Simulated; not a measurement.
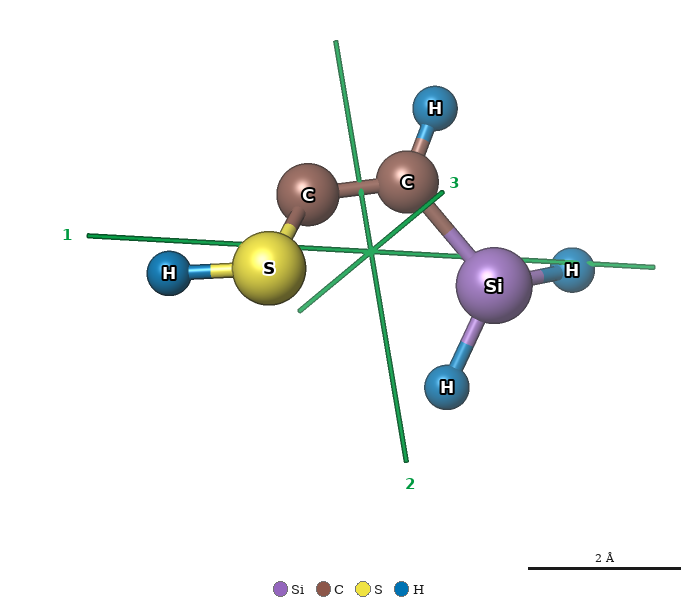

The three principal axes of inertia are drawn and numbered. Distant atoms are faded towards the background colour. The computed structure is the end point of a PBE0-D4/def2-TZVP optimisation. No frequency run is at hand to confirm it as a minimum. Masses are those of the most abundant isotopes; constants are for the rigid equilibrium geometry.

Question: Which line is the a axis (least moment of inertia), which b and which c?

Answer: a is line 1, b is line 2, c is line 3; the moments are 38.8, 211, 244 u Å².

Question: What kind of rotor is it, and what are its rotational constants in cm⁻¹?

Answer: An asymmetric top (C1): A = 0.435, B = 0.0798, C = 0.0692 cm⁻¹. Ray's parameter κ is −0.94, close to the prolate limit.

The PBE0-D4/def2-TZVP run behind this (8 atoms in its input) needed 36 s on 2 threads of Intel Xeon 6975P-C. The host was shared, so the time is rough. The program was a development build.
